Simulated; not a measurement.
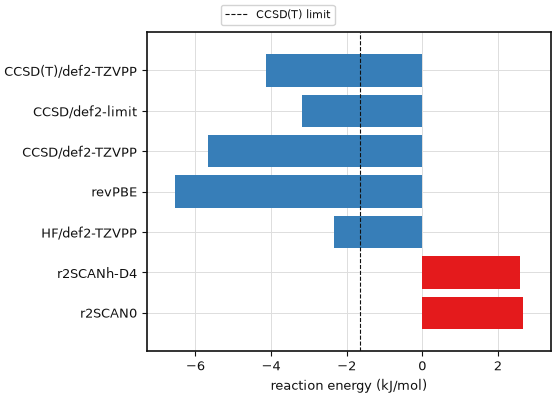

Electronic reaction energy of C₂H₃F₃S (CSC(F)(F)F) + GeH₃F ([F][GeH3]) → CH₂F₄Ge ([F][GeH2][C](F)(F)F) + CH₄S (CS) (SMILES in brackets) at several levels (functionals in def2-TZVPP unless a basis is named), isolated molecules at PBE0-D4 triple-zeta geometries, minima by their frequencies, no zero-point or thermal terms. The line is frozen-core CCSD(T) at the basis limit (MP2 extrapolated from triple and quadruple zeta, plus CCSD(T) less MP2 in a smaller set). No dispersion term is added to revPBE and r2SCAN0. The distance of CCSD(T)/def2-TZVPP and CCSD/def2-TZVPP to the limit includes basis error.

Q: Which level comes closest to the line (CCSD(T) limit), and which misses most?

A: Closest HF/def2-TZVPP (−2.3 kJ/mol), against −1.6 kJ/mol; farthest revPBE (−6.5 kJ/mol).

Q: Give the values.

A:
```csv
level,kJ/mol,less CCSD(T) limit
CCSD(T)/def2-TZVPP,−4.1,−2.5
CCSD/def2-limit,−3.2,−1.5
CCSD/def2-TZVPP,−5.7,−4.0
revPBE,−6.5,−4.9
HF/def2-TZVPP,−2.3,−0.7
r2SCANh-D4,2.6,4.2
r2SCAN0,2.7,4.3
CCSD(T) limit,−1.6,0.0
```

Known limits of this run: no scalar relativity up to krypton; outer-core shells are correlated without core-valence functions, which makes the correlated values less sure.
